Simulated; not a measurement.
**Run report: HfPH3F4, geometry relaxation (part 1 of 2)**

HfPH3F4, computed with RKS r2SCAN-D4/def2-SVP.

The input holds or restrains some coordinates. It belongs to a series of runs on one base structure; here: pulled along the bonds that form and break, towards end B. Figures and captions count atoms from 1; the log counts them from 0 in places.

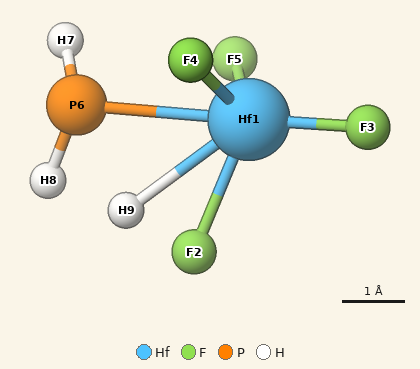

The input geometry (ball-and-stick view, seen at a tilt; atoms are numbered from 1 in the order of the input). Sticks mark near contacts.

## Input file
```yaml
crystal:
  periodic: [false, false, false]
  atoms:
    - { symbol: Hf, position_ang: [0.0, 0.0, 0.0] }
    - { symbol: F, position_ang: [0.0, 0.0, 2.33] }
    - { symbol: F, position_ang: [1.8671, 0.0, -0.6593] }
    - { symbol: F, position_ang: [-0.9326, 1.6157, -0.6593] }
    - { symbol: F, position_ang: [-0.9326, -1.6157, -0.6593] }
    - { symbol: P, position_ang: [-2.7236, 0.0, 0.905] }
    - { symbol: H, position_ang: [-3.49, -0.8853, 0.1017] }
    - { symbol: H, position_ang: [-2.7734, -0.4268, 2.2584] }
    - { symbol: H, position_ang: [-1.3038, 0.0, 2.1547] }
basis:
  gaussian: { orbitals: def2-SVP }
hamiltonian:
  xc: r2scan
  dispersion: d4
relax:
  f_tol: 0.15
  max_steps: 25
  restrain:
    - { distance: [0, 5], at: 2.57, k: 30.0 }
    - { distance: [8, 1], at: 0.92, k: 30.0 }
    - { distance: [0, 1], at: 3.18, k: 30.0 }
    - { distance: [8, 5], at: 2.62, k: 30.0 }
output:
  orbitals: {}
```

Machine: 4 threads of AMD EPYC (Zen 3), 32 GiB of memory available, shared host.

Command:
```bash
dft run input.yaml --threads 4 --pin off --max-ram 5120MiB --backend cpu --events-out ev --progress --plain --runs-dir out
```

## Log
```
The last accepted step is kept in [file] (removed where the run ends without a failure and the disk answers)
Engine: dft, x86_64-unknown-linux-gnu
Functional definition: r2SCAN
  parameter k0 = 0.174
  parameter k1 = 0.065
  parameter a1 = 4.9479
  exchange = r2scan_x(k0 = k0, k1 = k1, a1 = a1)
  correlation = r2scan_c
1287 factors; their error is unknown
mean field evaluation 1: about -21492.3590 eV, gradient 6.8e1 eV
mean field evaluation 2: about -21355.2428 eV, gradient 2.9e2 eV
mean field evaluation 4: about -21499.4085 eV, gradient 2.6e1 eV
mean field evaluation 8: about -21500.7127 eV, gradient 2.6e-1 eV
mean field evaluation 16: about -21500.6277 eV, gradient 2.5e-3 eV
mean field -21500.62770888 eV, -790.1334946526 hartree, gradient 5.9e-6 eV, S^2 0.000000; 0 other end points of the search recorded, 0 dependent functions left out
the calculation of the forces begins
reference -21500.62773556 eV, -790.1334956331 hartree; 33, 33 occupied and 88, 88 virtual orbitals, 1287 factors
relax step   1: F+E_penalty+E_count = -21500.67312783 eV  Δ(F+E_penalty+E_count) = +0.000e0 eV  max|allowed force component| = 2.604e0 eV/Å  E_restraint = 22.49615723 eV  max|allowed force component, restraints' pulls added| = 2.957e1 eV/Å  Δτ_max = 0.0000 Å  (33 SCF iters, accepted)
  distance Hf 0 - P 5 = 2.8700 Å
  distance H 8 - F 1 = 1.3155 Å
  distance Hf 0 - F 1 = 2.3300 Å
  distance H 8 - P 5 = 1.8914 Å
these checks for a lower state are left out or cut short: starts, cluster_reference, orbital_swaps, neighbouring_geometries, increment
1287 factors; their error is unknown
mean field -21500.71543910 eV, -790.1367186787 hartree, gradient 7.1e-6 eV, S^2 0.000000; 0 other end points of the search recorded, 0 dependent functions left out
[... from here on the field's lines of each further geometry are left out, up to the last ...]
relax step   2: F+E_penalty+E_count = -21500.76043581 eV  Δ(F+E_penalty+E_count) = -8.731e-2 eV  max|allowed force component| = 2.673e0 eV/Å  E_restraint = 9.23030338 eV  max|allowed force component, restraints' pulls added| = 1.891e1 eV/Å  Δτ_max = 0.1948 Å  (45 SCF iters, accepted)
relax step   3: F+E_penalty+E_count = -21500.78453280 eV  Δ(F+E_penalty+E_count) = -2.410e-2 eV  max|allowed force component| = 2.949e0 eV/Å  E_restraint = 2.51397010 eV  max|allowed force component, restraints' pulls added| = 7.711e0 eV/Å  Δτ_max = 0.1916 Å  (37 SCF iters, accepted)
relax step   4: F+E_penalty+E_count = -21501.29449638 eV  Δ(F+E_penalty+E_count) = -5.100e-1 eV  max|allowed force component| = 2.491e0 eV/Å  E_restraint = 0.24169111 eV  max|allowed force component, restraints' pulls added| = 3.187e0 eV/Å  Δτ_max = 0.1939 Å  (36 SCF iters, accepted)
relax step   5: F+E_penalty+E_count = -21501.96494618 eV  Δ(F+E_penalty+E_count) = -6.704e-1 eV  max|allowed force component| = 1.189e0 eV/Å  E_restraint = 0.03176623 eV  max|allowed force component, restraints' pulls added| = 6.440e-1 eV/Å  Δτ_max = 0.1949 Å  (35 SCF iters, accepted)
relax step   6: F+E_penalty+E_count = -21502.36813992 eV  Δ(F+E_penalty+E_count) = -4.032e-1 eV  max|allowed force component| = 8.945e-1 eV/Å  E_restraint = 0.02899752 eV  max|allowed force component, restraints' pulls added| = 1.597e0 eV/Å  Δτ_max = 0.1951 Å  (34 SCF iters, accepted)
relax step   7: F+E_penalty+E_count = -21502.59449971 eV  Δ(F+E_penalty+E_count) = -2.264e-1 eV  max|allowed force component| = 8.962e-1 eV/Å  E_restraint = 0.01476511 eV  max|allowed force component, restraints' pulls added| = 1.131e0 eV/Å  Δτ_max = 0.2000 Å  (35 SCF iters, accepted)
relax step   8: F+E_penalty+E_count = -21502.72816614 eV  Δ(F+E_penalty+E_count) = -1.337e-1 eV  max|allowed force component| = 9.927e-1 eV/Å  E_restraint = 0.01050048 eV  max|allowed force component, restraints' pulls added| = 6.587e-1 eV/Å  Δτ_max = 0.1949 Å  (37 SCF iters, accepted)
relax step   9: F+E_penalty+E_count = -21502.75521257 eV  Δ(F+E_penalty+E_count) = -2.705e-2 eV  max|allowed force component| = 1.118e0 eV/Å  E_restraint = 0.02520207 eV  max|allowed force component, restraints' pulls added| = 1.889e0 eV/Å  Δτ_max = 0.1910 Å  (37 SCF iters, accepted)
relax step  10: F+E_penalty+E_count = -21502.81135735 eV  Δ(F+E_penalty+E_count) = -5.614e-2 eV  max|allowed force component| = 4.386e-1 eV/Å  E_restraint = 0.01011969 eV  max|allowed force component, restraints' pulls added| = 7.411e-1 eV/Å  Δτ_max = 0.1999 Å  (30 SCF iters, accepted)
relax step  11: F+E_penalty+E_count = -21502.85436185 eV  Δ(F+E_penalty+E_count) = -4.300e-2 eV  max|allowed force component| = 4.917e-1 eV/Å  E_restraint = 0.00763249 eV  max|allowed force component, restraints' pulls added| = 5.138e-1 eV/Å  Δτ_max = 0.1952 Å  (31 SCF iters, accepted)
relax step  12: F+E_penalty+E_count = -21502.89867695 eV  Δ(F+E_penalty+E_count) = -4.432e-2 eV  max|allowed force component| = 6.142e-1 eV/Å  E_restraint = 0.01090540 eV  max|allowed force component, restraints' pulls added| = 9.413e-1 eV/Å  Δτ_max = 0.1912 Å  (29 SCF iters, accepted)
relax step  13: F+E_penalty+E_count = -21502.93895567 eV  Δ(F+E_penalty+E_count) = -4.028e-2 eV  max|allowed force component| = 8.679e-1 eV/Å  E_restraint = 0.02000943 eV  max|allowed force component, restraints' pulls added| = 1.519e0 eV/Å  Δτ_max = 0.1988 Å  (36 SCF iters, accepted)
relax step  14: F+E_penalty+E_count = -21502.96885831 eV  Δ(F+E_penalty+E_count) = -2.990e-2 eV  max|allowed force component| = 7.132e-1 eV/Å  E_restraint = 0.00560152 eV  max|allowed force component, restraints' pulls added| = 7.058e-1 eV/Å  Δτ_max = 0.2000 Å  (30 SCF iters, accepted)
relax step  15: F+E_penalty+E_count = -21502.99508755 eV  Δ(F+E_penalty+E_count) = -2.623e-2 eV  max|allowed force component| = 1.055e0 eV/Å  E_restraint = 0.02269420 eV  max|allowed force component, restraints' pulls added| = 1.920e0 eV/Å  Δτ_max = 0.1902 Å  (36 SCF iters, accepted)
relax step  16: F+E_penalty+E_count = -21503.01406867 eV  Δ(F+E_penalty+E_count) = -1.898e-2 eV  max|allowed force component| = 5.370e-1 eV/Å  E_restraint = 0.00291326 eV  max|allowed force component, restraints' pulls added| = 4.512e-1 eV/Å  Δτ_max = 0.2000 Å  (36 SCF iters, accepted)
relax step  17: F+E_penalty+E_count = -21503.06956887 eV  Δ(F+E_penalty+E_count) = -5.550e-2 eV  max|allowed force component| = 5.086e-1 eV/Å  E_restraint = 0.00446338 eV  max|allowed force component, restraints' pulls added| = 5.281e-1 eV/Å  Δτ_max = 0.1938 Å  (37 SCF iters, accepted)
relax step  18: F+E_penalty+E_count = -21503.12798527 eV  Δ(F+E_penalty+E_count) = -5.842e-2 eV  max|allowed force component| = 4.113e-1 eV/Å  E_restraint = 0.00342489 eV  max|allowed force component, restraints' pulls added| = 2.462e-1 eV/Å  Δτ_max = 0.2000 Å  (36 SCF iters, accepted)
relax step  19: F+E_penalty+E_count = -21503.16005695 eV  Δ(F+E_penalty+E_count) = -3.207e-2 eV  max|allowed force component| = 5.313e-1 eV/Å  E_restraint = 0.00821176 eV  max|allowed force component, restraints' pulls added| = 9.257e-1 eV/Å  Δτ_max = 0.1957 Å  (36 SCF iters, accepted)
relax step  20: F+E_penalty+E_count = -21503.18351602 eV  Δ(F+E_penalty+E_count) = -2.346e-2 eV  max|allowed force component| = 4.866e-1 eV/Å  E_restraint = 0.01846627 eV  max|allowed force component, restraints' pulls added| = 6.311e-1 eV/Å  Δτ_max = 0.1948 Å  (36 SCF iters, accepted)
relax step  21: F+E_penalty+E_count = -21503.17922145 eV  Δ(F+E_penalty+E_count) = +4.295e-3 eV  max|allowed force component| = 7.847e-1 eV/Å  E_restraint = 0.00598604 eV  max|allowed force component, restraints' pulls added| = 9.972e-1 eV/Å  Δτ_max = 0.1017 Å  (30 SCF iters, accepted)
the calculation of the forces begins
reference -21503.14815876 eV, -790.2261194772 hartree; 33, 33 occupied and 88, 88 virtual orbitals, 1287 factors
relax step  22: F+E_penalty+E_count = -21503.19256894 eV  Δ(F+E_penalty+E_count) = -1.335e-2 eV  max|allowed force component| = 3.660e-1 eV/Å  E_restraint = 0.00508507 eV  max|allowed force component, restraints' pulls added| = 6.937e-2 eV/Å  Δτ_max = 0.0826 Å  (30 SCF iters, accepted)
  distance Hf 0 - P 5 = 2.5809 Å
  distance H 8 - F 1 = 0.9287 Å
  distance Hf 0 - F 1 = 3.1682 Å
  distance H 8 - P 5 = 2.6176 Å
1287 factors; their error is unknown
mean field evaluation 192: about -21503.2228 eV, gradient 2.0e0 eV
```

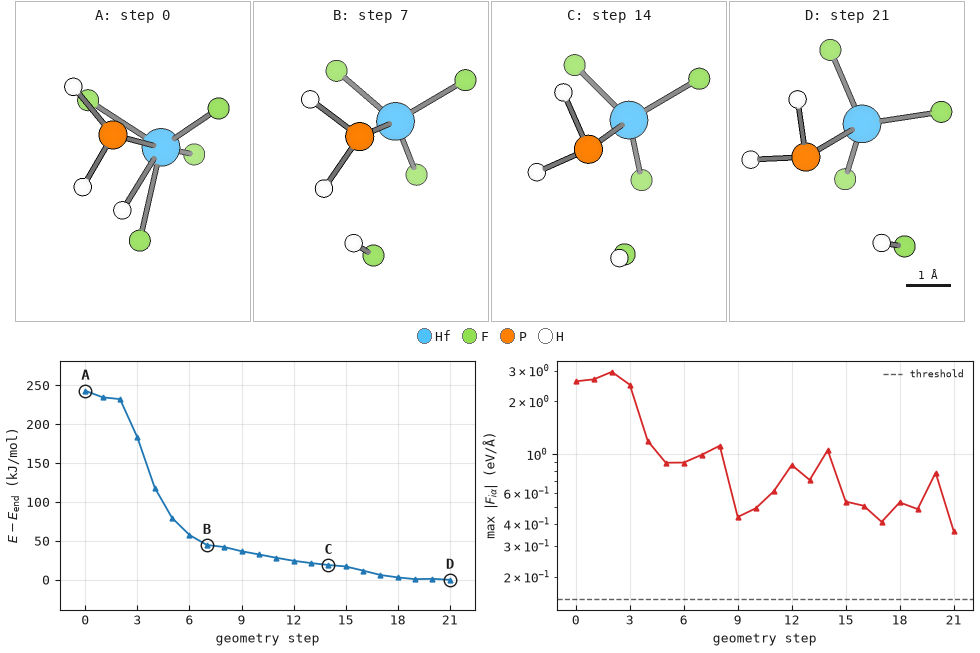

Frames of the restrained relaxation (ball-and-stick view, seen at a tilt) above the curves, on which the letters mark them (the first geometry is step 0 here and step 1 in the log).

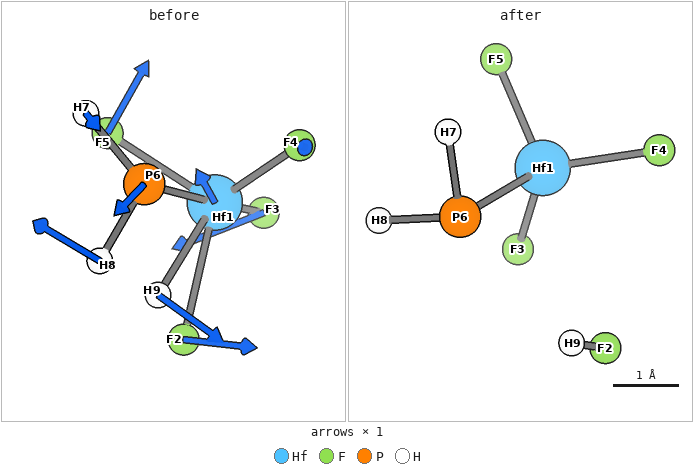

Before (left) and after (right) the restrained relaxation, at one scale (ball-and-stick view, seen at a tilt). The blue arrows give the displacements, at true length. After 21 geometry steps the energy has fallen by 243.1 kJ/mol. Largest force component: 2.6 eV/Å at the start, 0.37 eV/Å at the end. H8 moves most after the best rigid fit: 1.78 Å. By element the largest moves are H 1.78 Å, F 1.70 Å, P 0.74 Å, Hf 0.67 Å. Distances before and after: Hf1–F2 2.330 → 3.168 Å, Hf1–H9 2.518 → 3.347 Å, F2–H9 1.316 → 0.929 Å, Hf1–P6 2.870 → 2.581 Å. New bonds form: F2–H9 (1.32 → 0.93 Å). Bonds break: Hf1–F2 (2.33 → 3.17 Å). Among the angles that change: F3–Hf1–P6 178.9° → 107.3°, F5–Hf1–P6 70.0° → 106.8°, F4–Hf1–P6 70.0° → 106.0°. (Atoms are counted from 1 in the order of the input.)

```
mean field -21503.14813094 eV, -790.2261184548 hartree, gradient 8.4e-6 eV, S^2 0.000000; 1 other end points of the search recorded, 0 dependent functions left out
the calculation of the forces begins
reference -21503.14815876 eV, -790.2261194772 hartree; 33, 33 occupied and 88, 88 virtual orbitals, 1287 factors
Total energy: -21503.19259676 eV, -790.2277525436 hartree
Atom 0 at    -0.539225    -0.189779    -0.331089 Å, force     0.247285     0.259683     0.167633 eV/Å
Atom 1 at    -0.032443     1.226991     2.457012 Å, force     0.179538    -0.109901    -0.365998 eV/Å
Atom 2 at     0.995336    -1.057740     0.392260 Å, force     0.042699    -0.012234     0.006397 eV/Å
Atom 3 at    -0.471984     1.677397    -0.712797 Å, force     0.016961    -0.001482    -0.028156 eV/Å
Atom 4 at    -1.049996    -1.094622    -1.922382 Å, force    -0.009767    -0.030423    -0.050560 eV/Å
Atom 5 at    -2.467130    -0.502772     1.355933 Å, force    -0.195839    -0.009272     0.220153 eV/Å
Atom 6 at    -3.511917    -0.498253     0.381684 Å, force    -0.001672    -0.012611     0.015497 eV/Å
Atom 7 at    -2.318007    -1.923870     1.394359 Å, force    -0.024252    -0.013649    -0.010144 eV/Å
Atom 8 at    -0.893534     1.050548     2.756920 Å, force    -0.254953    -0.070111     0.045177 eV/Å
Dipole moment:    -0.301437    -0.126018     0.079082 e Å
```

## Trajectory as extended XYZ (Å, eV, eV/Å), 22 frames, from step=1 to step=22
```
9
Properties=species:S:1:pos:R:3:forces:R:3 step=1 energy=-21500.67313
Hf    0.0000    0.0000    0.0000   -2.5788   0.0761   0.7088
F     0.0000    0.0000    2.3300   -1.0300   0.2332  -1.9987
F     1.8671    0.0000   -0.6593   -1.3890  -0.0340   0.6311
F    -0.9326    1.6157   -0.6593    1.9425  -1.4997   0.0623
F    -0.9326   -1.6157   -0.6593    1.8377   1.4007  -0.0438
P    -2.7236    0.0000    0.9050    0.0471   2.6039   0.9951
H    -3.4900   -0.8853    0.1017    0.6870  -1.2477   0.5120
H    -2.7734   -0.4268    2.2584   -0.9229  -0.4529   0.4845
H    -1.3038    0.0000    2.1547    1.4064  -1.0797  -1.3513
9
Properties=species:S:1:pos:R:3:forces:R:3 step=2 energy=-21500.76044
Hf   -0.0934    0.0005   -0.1347   -0.3155  -0.1629   1.4585
F    -0.0376    0.0029    2.4961   -2.6725   0.1351  -2.0158
F     1.8431   -0.0004   -0.6516   -1.5777  -0.0250   0.7147
F    -0.9208    1.6162   -0.6694    0.9256   0.1852  -0.8537
F    -0.9219   -1.6169   -0.6704    0.8482  -0.1278  -0.9865
P    -2.7502    0.0303    0.8142    0.4158   1.9231   2.2491
H    -3.4881   -0.9085    0.0989    0.1605  -1.3795   0.1281
H    -2.7840   -0.4226    2.2361   -0.4469  -0.0484  -0.8830
H    -1.1360   -0.0136    2.2527    2.6624  -0.4998   0.1887
9
Properties=species:S:1:pos:R:3:forces:R:3 step=3 energy=-21500.78453
Hf   -0.1791   -0.0020   -0.2472    1.8013  -0.1695   1.4647
F    -0.0781    0.0031    2.6339    0.1598   0.1128  -0.9628
F     1.8112   -0.0007   -0.6361   -1.9064  -0.0212   0.7830
F    -0.9151    1.6379   -0.6969    0.2085   1.4618  -1.3018
F    -0.9179   -1.6378   -0.7010    0.0311  -1.4148  -1.4667
P    -2.7459    0.0587    0.7357    0.1041   1.2265   2.9488
H    -3.4872   -0.9307    0.1002    0.0514  -1.2220  -0.0050
H    -2.7851   -0.4191    2.2048   -0.2322   0.2577  -1.6372
H    -0.9917   -0.0216    2.3786   -0.2176  -0.2314   0.1770
9
Properties=species:S:1:pos:R:3:forces:R:3 step=4 energy=-21501.29450
Hf   -0.2816   -0.0095   -0.3087    1.0606  -0.0521   0.3660
F    -0.0543    0.0121    2.7750    2.3764   0.2015  -0.2007
F     1.6842   -0.0049   -0.5658   -1.1997  -0.0452   0.7143
F    -0.8808    1.7091   -0.8272    0.4174   0.2613  -0.8890
F    -0.9090   -1.7042   -0.8538    0.2216  -0.2500  -0.9866
P    -2.7095    0.1092    0.7224   -0.6965   0.2619   2.4062
H    -3.4210   -0.9709    0.1387    0.3411  -0.4835   0.0535
H    -2.7922   -0.4083    2.1322   -0.0301   0.3719  -1.1115
H    -0.9249   -0.0447    2.5591   -2.4908  -0.2657  -0.3522
9
Properties=species:S:1:pos:R:3:forces:R:3 step=5 energy=-21501.96495
Hf   -0.3807   -0.0110   -0.3397    0.6545   0.0615  -0.0444
F    -0.0057    0.0279    2.7997    0.1521   0.0243  -0.6329
F     1.5603   -0.0162   -0.4276   -0.5899  -0.0453   0.6440
F    -0.8175    1.7249   -1.0031    0.2241  -0.3484  -0.5460
F    -0.8796   -1.7083   -1.0464    0.1320   0.2934  -0.5667
P    -2.7218    0.1560    0.8001   -0.7095  -0.1128   1.1890
H    -3.3051   -1.0051    0.1742    0.3633   0.0643   0.1792
H    -2.8165   -0.3923    2.1400    0.0398   0.1421  -0.3244
H    -0.9223   -0.0881    2.6746   -0.2663  -0.0790   0.1022
9
Properties=species:S:1:pos:R:3:forces:R:3 step=6 energy=-21502.36814
Hf   -0.4505   -0.0050   -0.3904    0.8945   0.0554   0.2049
F    -0.0040    0.0477    2.7460   -0.7962  -0.1744  -0.4579
F     1.4817   -0.0277   -0.2494   -0.7163  -0.0309   0.4453
F    -0.7831    1.6982   -1.1818    0.0503  -0.3512  -0.3807
F    -0.8653   -1.6702   -1.2195    0.0286   0.2954  -0.3808
P    -2.7115    0.1800    0.8815   -0.5877  -0.1006   0.3136
H    -3.2153   -1.0030    0.2161    0.2136   0.2221   0.1952
H    -2.8073   -0.3944    2.1837    0.1440  -0.0550   0.0685
H    -0.9337   -0.1377    2.7858    0.7692   0.1392  -0.0081
```

Run time: the r2SCAN-D4/def2-SVP relaxation behind this (9 atoms in its input) took 1.7 min (wall time) on 4 threads of AMD EPYC 7R43 (Zen 3). The machine was shared, and the program was a development build.
